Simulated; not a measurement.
# TaCrS3: one candidate structure, part 2 of 4

Where does TaCrS3 go from the start given, hexagonal perovskite (2H) type (P6_3/mmc, No. 194)?

DFT PBE, scalar-relativistic, plane waves, PAW. The steps go on from the part before.

**3. Coarse relaxation**

File input.yaml:

```yaml
crystal:
  lattice:
    - [6.3117887849, 0.0, 0.0]
    - [-3.1558943925, 5.466169431, 0.0]
    - [0.0, 0.0, 5.3924873988]
  atoms:
    - { symbol: Ta, position: [0.3333333333, 0.6666666667, 0.75], spin: 2.2 }
    - { symbol: Ta, position: [0.6666666667, 0.3333333333, 0.25], spin: 2.2 }
    - { symbol: Cr, position: [0.0, 0.0, 0.5], spin: 1.17 }
    - { symbol: Cr, position: [0.0, 0.0, 0.0], spin: 1.17 }
    - { symbol: S, position: [0.146, 0.2919999999, 0.25] }
    - { symbol: S, position: [0.854, 0.146, 0.75] }
    - { symbol: S, position: [0.854, 0.7080000001, 0.75] }
    - { symbol: S, position: [0.146, 0.854, 0.25] }
    - { symbol: S, position: [0.7080000001, 0.854, 0.25] }
    - { symbol: S, position: [0.2919999999, 0.146, 0.75] }
basis:
  ecutwfc: 420
kpoints:
  mp_grid: { grid: [3, 3, 4] }
hamiltonian:
  xc: pbe
scf:
  occupations: { method: gaussian, width: 0.1 }
  lower_state_search: "off"
output:
  forces: true
  stress: true
  eigenvalues: true
  populations: true
magnetization:
  spin_polarized: true
relax:
  adjacent_minimum: "off"
  f_tol: 0.04
  max_steps: 70
  cell: { stress_tol: 0.4 }
```

On the command line:

```sh
dft run input.yaml --threads 1 --pin off --max-ram 2560MiB --backend cpu --events-out ev --progress --plain --runs-dir out
```

Output:

```text
Warning: RAYON_NUM_THREADS=1 ignored (pool sized by the plan → 1); use --threads N
Engine: dft, x86_64-unknown-linux-gnu
Pseudopotentials: kind: paw
Pseudopotential: Ta, paw, valence charge 13, recommended cutoff 420 eV (normal), Ta.paw
Pseudopotential: Cr, paw, valence charge 14, recommended cutoff 420 eV (normal), Cr.paw
Pseudopotential: S, paw, valence charge 6, recommended cutoff 420 eV (normal), S.paw
Functional definition: PBE
  parameter kappa = 0.804
  parameter beta = 0.06672455060314922
  exchange = pbe_x(kappa = kappa, mu = beta*pi^2/3)
  correlation = pbe_c(beta = beta)
Crystal: 10 atoms, lattice volume = 186.048 Å³
Basis set: ecut = 420 eV, 3619 PW (Γ), exchange–correlation on 90×90×80 points (8 copies of the dense FFT grid, shifted against one another)
Bands: 59, of which v1, the nominal top of the filled ones, is band 45 counted from 1 (44 counted from 0)
Symmetry: 24 space group operations
Space group: P63/mmc (ITA 194), of the structure as read, at distance tolerance 5.7e-5 Å
Magnetic group: BNS 194.263 (UNI 1493), of the structure as read, at distance tolerance 5.7e-5 Å
k-points: 9 of 36
Non-local potential: Ta, projectors of the file, l = 0: 3, l = 1: 2, l = 2: 2, l = 3: 1
Non-local potential: Cr, projectors of the file, l = 0: 3, l = 1: 2, l = 2: 3, l = 3: 1
Non-local potential: S, projectors of the file, l = 0: 2, l = 1: 2, l = 2: 2
PAW form: soft (Blöchl's): semilocal exchange-correlation on the pseudo side does not see the compensation charge
PAW one-centre angular grid: Ta, 590 points (default); XC on 64 Gauss nodes
PAW one-centre angular grid: Cr, 590 points (default); XC on 64 Gauss nodes
PAW one-centre angular grid: S, 110 points (default); XC on 64 Gauss nodes
Initial density: superposition of atomic densities (chi_scale 0.1, normalization cell, long waves kept (reshape's long-wave potential 0.01 eV rms))
Starting moments: Σ|m| = 6.74 μB on 4 of 10 sites
Initial wavefunctions: pseudopotential atomic-orbital guess
Functional: x = pbe(κ = 0.804, μ = 0.2195149727645171), c = pbe(β = 0.06672455060314922)
SCF iter   1: F=—  HF=-32023.546970 eV  |F-HF|=—  |Δ(HF+E_count)|=         —  Δρ=4.16e-2 (↑4.16e-2 ↓3.87e-2)  dr2=1.06e1  dr2_m=1.84e0  M=4.716 μB ∫|m|=5.037 μB  β_m=0.30  ethr=3.10e-3  ⟨swp⟩=5.4  Hψ=3787  notcnv=0
preconditioner: auto → Kerker (q_TF=auto, 2.417 Å⁻¹)  [metal: Δε(μ)=0.020 eV  Ē_g=6.987 eV  σ=0.100 eV  W_gap=0.11  n_scr=46 (ndim 8)  ℏωp=20.7 eV  f_vac=0.000  D(μ)=11.96/eV (n_scr^D=130)]
spin=Collinear: Kerker preconditioning applied to the charge; magnetization (m = ρ↑ − ρ↓) channel mixes plain (no charge-response kernel on spin).
SCF iter   2: F=—  HF=-32022.870265 eV  |F-HF|=—  |Δ(HF+E_count)|=   6.77e-1  Δρ=2.79e-2 (↑2.79e-2 ↓2.71e-2)  dr2=2.76e0  dr2_m=6.87e-1  M=5.696 μB ∫|m|=6.093 μB  β_m=0.30  ethr=3.10e-3  ⟨swp⟩=2.0  Hψ=1345  notcnv=0  defer=70
SCF iter   3: F=—  HF=-32022.710598 eV  |F-HF|=—  |Δ(HF+E_count)|=   1.60e-1  Δρ=2.74e-2 (↑1.90e-2 ↓2.74e-2)  dr2=6.33e0  dr2_m=4.65e-1  M=4.945 μB ∫|m|=5.491 μB  β_m=0.30  ethr=3.07e-3  ⟨swp⟩=2.2  Hψ=1601  notcnv=0  defer=69
SCF iter   4: F=—  HF=-32022.417030 eV  |F-HF|=—  |Δ(HF+E_count)|=   2.94e-1  Δρ=1.18e-2 (↑1.12e-2 ↓1.18e-2)  dr2=3.18e-1  dr2_m=1.63e-1  M=5.940 μB ∫|m|=6.512 μB  β_m=0.30  ethr=3.07e-3  ⟨swp⟩=2.1  Hψ=1297  notcnv=0  defer=70
SCF iter   5: F=—  HF=-32022.428221 eV  |F-HF|=—  |Δ(HF+E_count)|=   1.12e-2  Δρ=7.79e-3 (↑7.79e-3 ↓7.47e-3)  dr2=2.57e-2  dr2_m=9.15e-2  M=5.952 μB ∫|m|=6.550 μB  β_m=1.00  ethr=3.54e-4  ⟨swp⟩=2.0  Hψ=1732  notcnv=0  defer=75
SCF iter   6: F=—  HF=-32022.553506 eV  |F-HF|=—  |Δ(HF+E_count)|=   1.25e-1  Δρ=5.56e-3 (↑5.56e-3 ↓4.48e-3)  dr2=1.27e-1  dr2_m=2.81e-2  M=6.497 μB ∫|m|=7.305 μB  β_m=1.00  ethr=2.86e-5  ⟨swp⟩=2.2  Hψ=1920  notcnv=0  defer=75
SCF iter   7: F=—  HF=-32022.587207 eV  |F-HF|=—  |Δ(HF+E_count)|=   3.37e-2  Δρ=4.02e-3 (↑4.02e-3 ↓2.40e-3)  dr2=1.53e-1  dr2_m=2.64e-3  M=6.461 μB ∫|m|=7.368 μB  β_m=0.30  ethr=2.86e-5  ⟨swp⟩=2.5  Hψ=1957  notcnv=0  defer=70
SCF iter   8: F=—  HF=-32022.589468 eV  |F-HF|=—  |Δ(HF+E_count)|=   2.26e-3  Δρ=3.53e-3 (↑3.12e-3 ↓3.53e-3)  dr2=6.87e-2  dr2_m=1.21e-2  M=6.830 μB ∫|m|=7.767 μB  β_m=1.00  ethr=2.86e-5  ⟨swp⟩=2.1  Hψ=1317  notcnv=0  defer=69
SCF iter   9: F=—  HF=-32022.599504 eV  |F-HF|=—  |Δ(HF+E_count)|=   1.00e-2  Δρ=3.08e-3 (↑2.30e-3 ↓3.08e-3)  dr2=7.37e-2  dr2_m=5.81e-3  M=7.046 μB ∫|m|=8.051 μB  β_m=1.00  ethr=2.86e-5  ⟨swp⟩=2.2  Hψ=1534  notcnv=0  defer=69
SCF iter  10: F=—  HF=-32022.600549 eV  |F-HF|=—  |Δ(HF+E_count)|=   1.04e-3  Δρ=9.56e-4 (↑8.23e-4 ↓9.56e-4)  dr2=2.52e-4  dr2_m=1.30e-3  M=7.037 μB ∫|m|=8.072 μB  β_m=0.30  ethr=2.86e-5  ⟨swp⟩=2.0  Hψ=1327  notcnv=0  defer=70
SCF iter  11: F=—  HF=-32022.604688 eV  |F-HF|=—  |Δ(HF+E_count)|=   4.14e-3  Δρ=1.44e-3 (↑8.08e-4 ↓1.44e-3)  dr2=2.61e-3  dr2_m=2.06e-3  M=7.093 μB ∫|m|=8.130 μB  β_m=1.00  ethr=2.81e-7  ⟨swp⟩=2.1  Hψ=1842  notcnv=0  defer=68
SCF iter  12: F=—  HF=-32022.613714 eV  |F-HF|=—  |Δ(HF+E_count)|=   9.03e-3  Δρ=4.00e-3 (↑4.00e-3 ↓2.56e-3)  dr2=1.65e-1  dr2_m=3.81e-3  M=6.887 μB ∫|m|=7.919 μB  β_m=0.30  ethr=2.81e-7  ⟨swp⟩=2.8  Hψ=2081  notcnv=0  defer=68
SCF iter  13: F=—  HF=-32022.608190 eV  |F-HF|=—  |Δ(HF+E_count)|=   5.52e-3  Δρ=1.34e-3 (↑8.63e-4 ↓1.34e-3)  dr2=3.52e-3  dr2_m=1.82e-3  M=7.145 μB ∫|m|=8.183 μB  β_m=1.00  ethr=2.81e-7  ⟨swp⟩=2.9  Hψ=2093  notcnv=0  defer=68
SCF iter  14: F=—  HF=-32022.609970 eV  |F-HF|=—  |Δ(HF+E_count)|=   1.78e-3  Δρ=1.50e-3 (↑1.01e-3 ↓1.50e-3)  dr2=1.57e-2  dr2_m=1.34e-3  M=7.247 μB ∫|m|=8.302 μB  β_m=1.00  ethr=2.81e-7  ⟨swp⟩=2.0  Hψ=1625  notcnv=0  defer=68
SCF iter  15: F=—  HF=-32022.610526 eV  |F-HF|=—  |Δ(HF+E_count)|=   5.56e-4  Δρ=1.04e-3 (↑4.17e-4 ↓1.04e-3)  dr2=6.04e-3  dr2_m=5.17e-4  M=7.279 μB ∫|m|=8.344 μB  β_m=0.30  ethr=2.81e-7  ⟨swp⟩=2.1  Hψ=1704  notcnv=0  defer=68
Mixer restart at iter 15: flushing history
spin-set hold released at iteration 15 (site moments' squared step at or under half its running peak, from the soft ceiling on): the magnetisation degrees of freedom join the quasi-Newton model from the next iteration; the mixer history was flushed
SCF iter  16: F=—  HF=-32022.611825 eV  |F-HF|=—  |Δ(HF+E_count)|=   1.30e-3  Δρ=1.24e-3 (↑1.24e-3 ↓2.31e-4)  dr2=4.22e-3  dr2_m=6.94e-4  M=7.232 μB ∫|m|=8.299 μB  β_m=0.38  ethr=2.81e-7  ⟨swp⟩=2.3  Hψ=1864  notcnv=0  defer=68
SCF iter  17: F=—  HF=-32022.612969 eV  |F-HF|=—  |Δ(HF+E_count)|=   1.14e-3  Δρ=1.56e-3 (↑5.16e-4 ↓1.56e-3)  dr2=1.03e-2  dr2_m=1.10e-3  M=7.325 μB ∫|m|=8.387 μB  β_m=0.06  ethr=2.81e-7  ⟨swp⟩=2.3  Hψ=1867  notcnv=0  defer=70
SCF iter  18: F=—  HF=-32022.612931 eV  |F-HF|=—  |Δ(HF+E_count)|=   3.79e-5  Δρ=7.73e-4 (↑7.73e-4 ↓6.79e-4)  dr2=5.81e-5  dr2_m=8.83e-4  M=7.290 μB ∫|m|=8.355 μB  β_m=0.14  ethr=2.81e-7  ⟨swp⟩=2.2  Hψ=1762  notcnv=0  defer=70
SCF iter  19: F=—  HF=-32022.613878 eV  |F-HF|=—  |Δ(HF+E_count)|=   9.47e-4  Δρ=6.05e-4 (↑6.05e-4 ↓5.49e-4)  dr2=1.48e-4  dr2_m=5.52e-4  M=7.351 μB ∫|m|=8.421 μB  β_m=0.36  ethr=6.46e-8  ⟨swp⟩=2.5  Hψ=2024  notcnv=0  defer=69
SCF iter  20: F=—  HF=-32022.614552 eV  |F-HF|=—  |Δ(HF+E_count)|=   6.74e-4  Δρ=3.13e-4 (↑2.14e-4 ↓3.13e-4)  dr2=2.59e-4  dr2_m=9.76e-5  M=7.451 μB ∫|m|=8.528 μB  β_m=0.47  ethr=6.46e-8  ⟨swp⟩=3.0  Hψ=2206  notcnv=0  defer=69
SCF iter  21: F=—  HF=-32022.614611 eV  |F-HF|=—  |Δ(HF+E_count)|=   5.89e-5  Δρ=7.35e-5 (↑7.35e-5 ↓6.48e-5)  dr2=2.93e-5  dr2_m=5.12e-6  M=7.460 μB ∫|m|=8.540 μB  β_m=0.74  ethr=6.46e-8  ⟨swp⟩=2.0  Hψ=1555  notcnv=0  defer=69
SCF iter  22: F=—  HF=-32022.614608 eV  |F-HF|=—  |Δ(HF+E_count)|=   3.04e-6  Δρ=2.24e-5 (↑2.24e-5 ↓1.41e-5)  dr2=8.32e-7  dr2_m=4.39e-7  M=7.466 μB ∫|m|=8.548 μB  β_m=0.87  ethr=3.26e-8  ⟨swp⟩=2.0  Hψ=1403  notcnv=0  defer=69
SCF iter  23: F=—  HF=-32022.614610 eV  |F-HF|=—  |Δ(HF+E_count)|=   1.45e-6  Δρ=9.63e-6 (↑8.61e-6 ↓9.63e-6)  dr2=1.06e-6  dr2_m=1.63e-8  M=7.469 μB ∫|m|=8.552 μB  β_m=0.88  ethr=9.24e-10  ⟨swp⟩=2.1  Hψ=1718  notcnv=0  defer=69
SCF iter  24: F=-32022.614610 eV  HF=-32022.614610 eV  |F-HF|=1.85e-8  |Δ(HF+E_count)|=   2.30e-8  Δρ=2.31e-6 (↑1.51e-6 ↓2.31e-6)  dr2=2.94e-8  dr2_m=3.40e-9  M=7.470 μB ∫|m|=8.553 μB  ethr=1.11e-10  ⟨swp⟩=7.8  Hψ=4174  notcnv=0
SCF 1 converged in 24 iterations: F = -32022.614610 eV  dr2 = 2.94e-8
relax step   1: F+E_penalty+E_count = -32022.61460969 eV  Δ(F+E_penalty+E_count) = +0.000e0 eV  max|allowed force component| = 6.988e0 eV/Å  Δτ_max = 0.0000 Å  P = +17.141 GPa  Ω = 186.048 Å³  (24 SCF iters, dr2 threshold 1.00e-7 eV, accepted)
[... from here on, the SCF cycles and remarks between the steps are left out ...]
relax step   2: F+E_penalty+E_count = -32028.08322823 eV  Δ(F+E_penalty+E_count) = -5.469e0 eV  max|allowed force component| = 2.873e0 eV/Å  Δτ_max = 0.1945 Å  P = +3.705 GPa  Ω = 180.932 Å³  energy of the carried Pulay correction = +1.177e-3 eV  (11 SCF iters, dr2 threshold 1.00e-6 eV, accepted)
relax step   3: F+E_penalty+E_count = -32029.68540448 eV  Δ(F+E_penalty+E_count) = -1.602e0 eV  max|allowed force component| = 1.820e-1 eV/Å  Δτ_max = 0.1927 Å  P = +1.908 GPa  Ω = 163.576 Å³  energy of the carried Pulay correction = +5.426e-3 eV  (10 SCF iters, dr2 threshold 1.00e-6 eV, accepted)
relax step   4: F+E_penalty+E_count = -32030.03479408 eV  Δ(F+E_penalty+E_count) = -3.494e-1 eV  max|allowed force component| = 7.917e-2 eV/Å  Δτ_max = 0.0287 Å  P = +0.020 GPa  Ω = 162.729 Å³  energy of the carried Pulay correction = +5.644e-3 eV  (12 SCF iters, dr2 threshold 1.00e-6 eV, accepted)
relax step   5: F+E_penalty+E_count = -32030.30287020 eV  Δ(F+E_penalty+E_count) = -2.681e-1 eV  max|allowed force component| = 3.119e-2 eV/Å  Δτ_max = 0.0336 Å  P = +0.549 GPa  Ω = 158.545 Å³  energy of the carried Pulay correction = +6.738e-3 eV  (9 SCF iters, dr2 threshold 1.00e-6 eV, accepted)
relax step   6: F+E_penalty+E_count = -32030.22753627 eV  Δ(F+E_penalty+E_count) = +7.533e-2 eV  max|allowed force component| = 1.296e-1 eV/Å  Δτ_max = 0.0267 Å  P = +3.533 GPa  Ω = 155.906 Å³  energy of the carried Pulay correction = +7.441e-3 eV  (11 SCF iters, dr2 threshold 1.00e-6 eV, rejected (line search))
relax step   7: F+E_penalty+E_count = -32030.33944323 eV  Δ(F+E_penalty+E_count) = -3.657e-2 eV  max|allowed force component| = 1.155e-1 eV/Å  Δτ_max = 0.0006 Å  P = -0.537 GPa  Ω = 160.640 Å³  energy of the carried Pulay correction = +6.187e-3 eV  (12 SCF iters, accepted)
relax step   8: F+E_penalty+E_count = -32030.34521423 eV  Δ(F+E_penalty+E_count) = -5.771e-3 eV  max|allowed force component| = 7.002e-3 eV/Å  Δτ_max = 0.0074 Å  P = +0.171 GPa  Ω = 159.360 Å³  energy of the carried Pulay correction = +6.522e-3 eV  (8 SCF iters, dr2 threshold 1.00e-6 eV, accepted)
relax step   9: F+E_penalty+E_count = -32030.34157252 eV  Δ(F+E_penalty+E_count) = +3.642e-3 eV  max|allowed force component| = 6.659e-3 eV/Å  Δτ_max = 0.0000 Å  P = +0.160 GPa  Ω = 159.360 Å³  stress off target by 2.67e-1 GPa  SCF on the basis re-selected at this cell (its energy is not comparable with the rows above)  (6 SCF iters)
basis re-selected at this cell: Δ(F+E_penalty+E_count) = +3.642e-3 eV, ΔP = -0.012 GPa vs the last step (what re-selecting the basis moved, of the pressure what is left beyond the Pulay correction that the steps carried, after the strain that the cell walked since its last selection, with what the two solves' SCF thresholds leave and, on support functions, any second-order correction that the steps lacked; it is no measure of the basis error at this ecutwfc). The dense FFT grid was sized anew with the basis: this SCF ran on 45×45×32 points, the steps before it on 45×45×40, so part of this shift can come from that change (see relax.cell in the input reference). This SCF's stress stands 2.67e-1 GPa from its target on what of the cell is left free (relax.cell.stress_tol is 4.00e-1 GPa) and its largest allowed force component is 6.66e-3 eV/Å (relax.f_tol is 4.00e-2 eV/Å): within both
SCF converged after 6 iterations
Magnetization: 6.0684 μB (48.0342 up, 41.9658 down)
Absolute magnetization: 6.7083 μB (∫|ρ↑−ρ↓|, with the PAW one-centre terms)
Spin contamination: 0.1186 ħ² per cell (⟨S²⟩ above its minimum at these occupations)
Per-site moments (μB) at R_I (Å): [(0.8112386719926031, 1.1483052478349574), (0.8112386719926031, 1.1483052478349574), (1.6819467796814187, 0.9391089642729116), (1.6819467796814187, 0.9391089642729116), (-0.04469661022764792, 0.9738633462071461), (-0.04469661022764801, 0.9738633462071471), (-0.044696610227647926, 0.9738633462071461), (-0.044696610227648016, 0.9738633462071461), (-0.044696610227648, 0.9738633462071471), (-0.04469661022764786, 0.9738633462071463)]
Free energy (F): -32030.341573 eV
Harris-Foulkes:  -32030.341573 eV  (|F-HF|=3.25e-9)
Internal energy: -32030.330416 eV  (E = F + TS)
E sigma→0 (E₀):  -32030.335994 eV
Entropy (-TS):   -0.011156 eV (-1.116 meV/atom)
Fermi energy:    13.334366 eV
--- Per-component energies (eV) ---
  E_band       = -651.896130
  E_kinetic    = 2063.231533
  E_local      = -6065.813595  (includes V_loc(G=0)·N_el)
  E_nonlocal   = 362.681226
  E_hartree    = 2508.573112
  E_xc         = -1298.321640
  E_vxc        = -1288.945120  (∫ρ·V_xc dr)
  E_paw        = -22788.470452  (= ΣΔE_a)
  E_vpaw       = -740.192700  (= ΣTr[D̂ρ^β])
  E_aug_tail   = 0.001105  (compensation charges beyond the density's cutoff)
  E_ewald      = -6812.211705
  E_smearing   = -0.011156  (= −TS)
  E_closure    = 0.000000  (closes the sum)
  Σ components = -32030.341573   (vs F -32030.341573, Δ=0.00e0)
--- Forces (eV/Å), atoms counted from 1 ---
  atom   1  Ta    -0.00000000    -0.00000000     0.00000000
  atom   2  Ta     0.00000000     0.00000000    -0.00000000
  atom   3  Cr     0.00000000     0.00000000     0.00000000
  atom   4  Cr    -0.00000000     0.00000000    -0.00000000
  atom   5  S      0.00000000    -0.00665943    -0.00000000
  atom   6  S      0.00576724    -0.00332972     0.00000000
  atom   7  S     -0.00000000     0.00665943     0.00000000
  atom   8  S     -0.00576724     0.00332972    -0.00000000
  atom   9  S      0.00576724     0.00332972     0.00000000
  atom  10  S     -0.00576724    -0.00332972    -0.00000000
  max |Σ_I F_I| component: 1.52e-17 eV/Å
--- Stress (GPa, compression-positive) ---
        0.106371       0.000000       0.000000
        0.000000       0.106371      -0.000000
        0.000000      -0.000000       0.266884
  P = ⅓ Tr σ = 0.1599 GPa (1.599 kbar)
--- Band table (eV; the first three rows and the last of 18) ---
  k-point 0 ↑: bands = ["-59.4226", "-59.2129", "-56.5519", "-56.5517", "-31.2574", "-30.8688", "-30.8688", "-30.7045", "-30.7045", "-30.0080", "-23.0201", "-23.0201", "-23.0155", "-23.0123", "-23.0123", "-23.0098", "-2.7436", "-0.5548", "-0.2461", "-0.2461", "0.3988", "0.3988", "4.8686", "6.6224", "7.0087", "7.0087", "7.0656", "8.4050", "8.4050", "8.5754", "8.5754", "8.9210", "8.9210", "9.4986", "9.8274", "9.8274", "10.6311", "10.7062", "10.7062", "10.9140", "12.0818", "12.0818", "12.1231", "12.1489", "12.3311", "12.3311", "13.0936", "13.0936", "13.5995", "13.6065", "13.6065", "13.6950", "13.6950", "13.8438", "14.4277", "14.4277", "15.7508", "16.1216", "16.2896"]
[... 3 lines left out ...]
--- Relaxed structure (8 steps of the walk, 7 accepted, 1 SCFs on fresh bases) ---
  F+E_penalty+E_count = -32030.34157252 eV   max|allowed force component| = 6.659e-3 eV/Å   (the final SCF, on the basis selected at the relaxed cell)
  cell:  # Å, volume = 159.3603 Å³
    - [6.357169577765381, 2.9074890519702782e-11, -1.0788814212704447e-32]
    - [-3.17858478890787, 5.505470350495876, 4.964119538668806e-33]
    - [-7.398209727374438e-33, -1.879872963513177e-33, 4.553255584353511]
  atoms:
    - { symbol: Ta, position: [0.33333333333333326, 0.6666666666666667, 0.7499999999999999] }
    - { symbol: Ta, position: [0.6666666666666666, 0.33333333333333326, 0.24999999999999997] }
    - { symbol: Cr, position: [-7.739610932522608e-19, 2.5368671719995454e-18, 0.49999999999999994] }
    - { symbol: Cr, position: [-7.739610932522607e-19, 2.5368671719995454e-18, 2.661329788998043e-34] }
    - { symbol: S, position: [0.18784340705997027, 0.3756868141199407, 0.24999999999999997] }
    - { symbol: S, position: [0.8121565929400293, 0.18784340705997035, 0.7499999999999999] }
    - { symbol: S, position: [0.8121565929400294, 0.6243131858800592, 0.7499999999999999] }
    - { symbol: S, position: [0.18784340705997035, 0.8121565929400295, 0.24999999999999997] }
    - { symbol: S, position: [0.624313185880059, 0.8121565929400294, 0.24999999999999997] }
    - { symbol: S, position: [0.3756868141199408, 0.1878434070599704, 0.7499999999999999] }
--- Löwdin populations: 10 sites ---
  site symbol       q [e]    m [muB]
     0     Ta     12.2977     1.2358
     1     Ta     12.2977     1.2358
     2     Cr     13.6562     1.9282
     3     Cr     13.6562     1.9282
     4      S      6.2234    -0.0654
     5      S      6.2234    -0.0654
     6      S      6.2234    -0.0654
     7      S      6.2234    -0.0654
     8      S      6.2234    -0.0654
     9      S      6.2234    -0.0654
  spilling = 0.008356 (of n_electrons = 90.000000)
```

Wall time 2.4 min (1 thread of Intel Xeon Platinum 8259CL at 2.50GHz (Skylake/Cascade Lake), shared host); peak memory 0.63 GiB.

Relaxation path:

```
step  energy from step 1 (eV/cell)  largest force component (eV/Å)  pressure (GPa)  volume (Å³)
   1                        0.0000                          6.9881           17.14       186.05
   2                       -5.4686                          2.8729            3.70       180.93
   3                       -7.0708                          0.1820            1.91       163.58
   4                       -7.4202                          0.0792            0.02       162.73
   5                       -7.6883                          0.0312            0.55       158.54
   6                       -7.6129                          0.1296            3.53       155.91
   7                       -7.7248                          0.1155           -0.54       160.64
   8                       -7.7306                          0.0070            0.17       159.36
   9                       -7.7270                          0.0067            0.16       159.36
```

Step 1 is the start. Step 9 repeats the geometry before it on a plane-wave basis chosen anew for that cell, so its energy need not be comparable with the rows above. Step 6 was tried and not accepted.

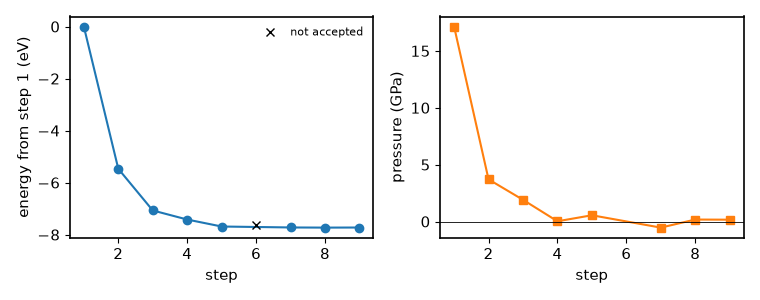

Energy and pressure along the relaxation.

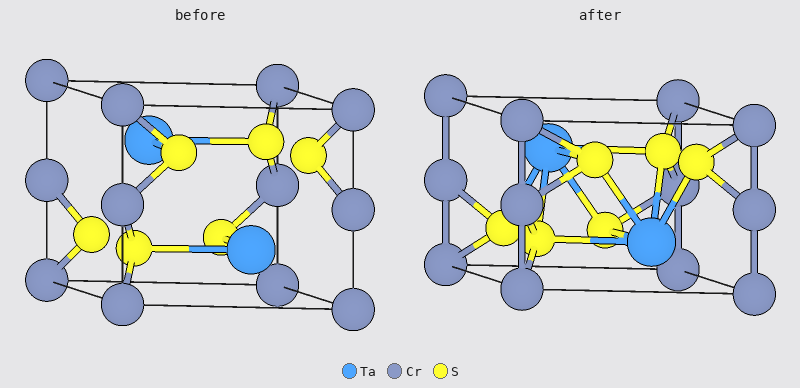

Before and after, at one scale.

|  | before | after | change |
| --- | --- | --- | --- |
| a (Å) | 6.312 | 6.357 | +0.7 % |
| b (Å) | 6.312 | 6.357 | +0.7 % |
| c (Å) | 5.392 | 4.553 | -15.6 % |
| volume (Å³/atom) | 18.60 | 15.94 | -14.3 % |
| shortest distance (Å) | 2.089 | 2.277 | +9.0 % |
| space group (0.01 Å) | P6_3/mmc | P6_3/mmc | same |

The run keeps the 24 symmetry operations of the start, so it could not have lowered the symmetry.

By site:

| atom | moment in the atom's sphere (μB) | Löwdin electrons |
| --- | --- | --- |
| Ta1 | 0.81 | 12.30 |
| Ta2 | 0.81 | 12.30 |
| Cr3 | 1.68 | 13.66 |
| Cr4 | 1.68 | 13.66 |
| S5 | -0.04 | 6.22 |
| S6 | -0.04 | 6.22 |
| S7 | -0.04 | 6.22 |
| S8 | -0.04 | 6.22 |
| S9 | -0.04 | 6.22 |
| S10 | -0.04 | 6.22 |

The Löwdin counts miss 0.75 of the 90 electrons, which the atomic orbitals do not span, so they are no charges.

[end of part 2 of 4]
